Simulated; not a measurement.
A series of calculations on WH$_{5}$F

**1. Relaxation**

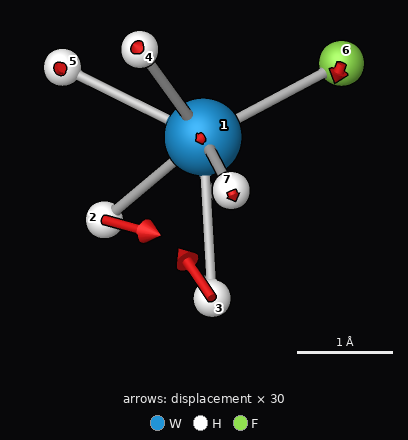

A relaxation of WH5F. The starting structure is drawn; red arrows show the displacements, 30 times their true length. The two geometries are superimposed by the best rigid fit.

Style: ball-and-stick. Shown from a free direction.

The run was meant to prepare an end point of a later path (reaction) calculation, from a guessed geometry; whether the relaxed structure still is that end point isn't judged here.

Theory: RKS B3LYP-D4/def2-SVPD. (no spin polarisation; force threshold 0.03 eV/Å; at most 50 steps)

Question: Atoms of which element are displaced furthest, and by how much?

Answer: Hydrogen: up to 0.028 Å, against 0.008 Å for fluorine.

Question: What did the optimiser do to the structure, and how much energy did it gain?

Answer: After 2 accepted moves (3 points after the start) the energy has fallen by 0.19 kcal/mol. Largest force component: 0.36 eV/Å at the start, 0.002 eV/Å at the end. The line search rejected the trial step at point 1 of the run, counted from 0. The largest moves after the best rigid fit, 0.028 Å, are those of H2 and H3. By element the largest moves are H 0.028 Å, F 0.008 Å, W 0.004 Å. Some distances before and after: W1–H2 1.711 → 1.689 Å. Cost: 4.8 s on 2 threads of AMD EPYC 9R45 96-Core Processor (Zen 5), on a shared host, peak memory 0.18 GiB.

**2. Relaxation**

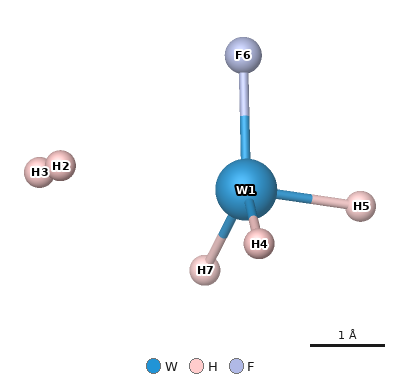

This is the input geometry for a relaxation of WH$_{5}$F. Style: ball-and-stick. Shown at a tilt.

The run was meant to prepare an end point of a later path (reaction) calculation, from a guessed geometry; whether the relaxed structure still is that end point isn't judged here.

Level of theory: RKS B3LYP-D4/def2-SVPD.

Input file:
```yaml
crystal:
  periodic: [false, false, false]
  atoms:
    - { symbol: W, position_ang: [-0.453515, -0.050671, -0.153083] }
    - { symbol: H, position_ang: [1.961745, 0.207229, 1.460569] }
    - { symbol: H, position_ang: [2.270485, -0.094949, 0.884744] }
    - { symbol: H, position_ang: [-0.568337, 1.411009, 0.751354] }
    - { symbol: H, position_ang: [-1.940669, -0.046919, -0.938486] }
    - { symbol: F, position_ang: [-0.642535, -1.728683, 0.574646] }
    - { symbol: H, position_ang: [0.272527, 0.172984, -1.680043] }
basis:
  gaussian: { orbitals: def2-SVPD }
hamiltonian:
  xc: b3lyp
  dispersion: d4
relax:
  f_tol: 0.03
  max_steps: 50
output:
  orbitals: {}
```

Launched with:
```bash
dft run input.yaml --threads 2 --pin off --max-ram 3072MiB --backend cpu --events-out ev --progress --plain --runs-dir out
```

**Where does the relaxation end?**

The atom that moves furthest after the best rigid fit is H3 (1.17 Å). By element the largest moves are H 1.17 Å, W 0.64 Å, F 0.25 Å. Some distances before and after: W1–H2 2.916 → 1.688 Å, H2–H3 0.720 → 1.806 Å, W1–H4 1.723 → 1.688 Å, W1–H7 1.706 → 1.688 Å. New bonds form, among them: W1–H2 (2.92 → 1.69 Å), W1–H3 (2.92 → 1.69 Å). Bonds break, among them: H2–H3 (0.72 → 1.81 Å). Bond angles that change, for instance: H4–W1–H5 100.6° → 64.6°, H5–W1–H7 87.6° → 64.6°, H5–W1–F6 95.5° → 114.6°. Over 10 geometry steps the energy falls by 198.9 kJ/mol. The largest force component goes from 1.5 to 0.017 eV/Å.

Final geometry:

```xyz
7

W     0.0488   -0.2317    0.1997
H     0.9907    0.5834    1.3393
H     1.7025   -0.1760   -0.1367
H    -0.6964    1.0845    0.9497
H    -1.0297    0.6361   -0.7666
F    -0.5695   -1.8828    0.7514
H     0.4533   -0.1435   -1.4371
```

The end point in the same view:

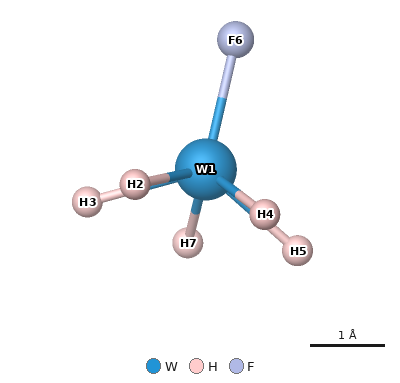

Limits of the set-up: the start holds two separate molecules, 2.9 Å apart at their closest, whose relative position is a soft coordinate.

**3. Path**

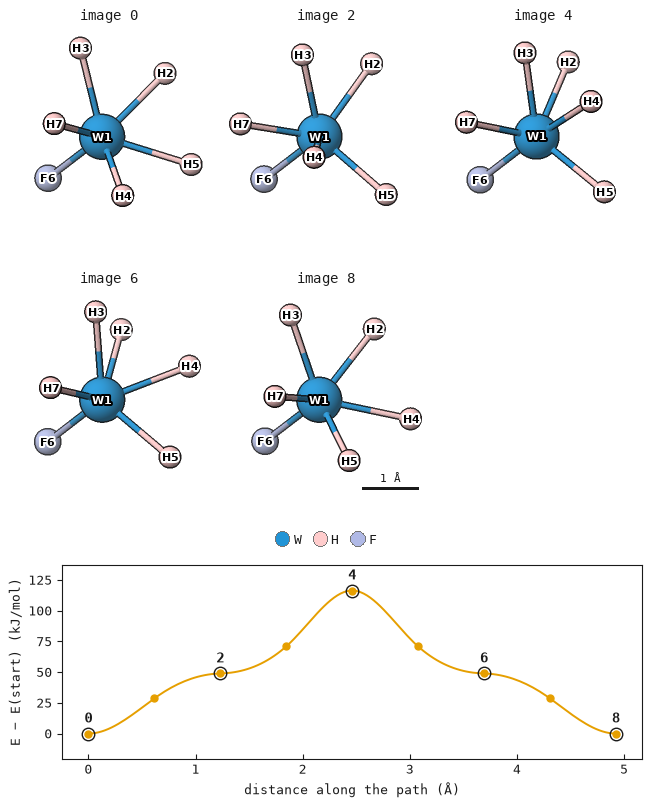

A nudged-elastic-band calculation for WH5F. Images are numbered from 0 (start) to 8 (end). The picture is a ball-and-stick view, seen at a tilt.

Method: RKS B3LYP-D4/def2-SVPD. Set-up: 7 movable images; climbing image; force threshold 0.05 eV/Å; iteration limit 60; starting path through a guess of the saddle point.

Q: Read off the barrier and say what moves.

A: No bond forms or breaks between the ends. Bond angles that change up to the highest image, for instance: H3–W1–H4 119.7° → 56.5°, H4–W1–F6 114.6° → 176.8°. The two ends have the same energy, and the highest point, image 4, lies 116.4 kJ/mol above the start. The band is converged. At the top, the vibrational analysis gives one imaginary mode (658i cm⁻¹), as a transition state must have.
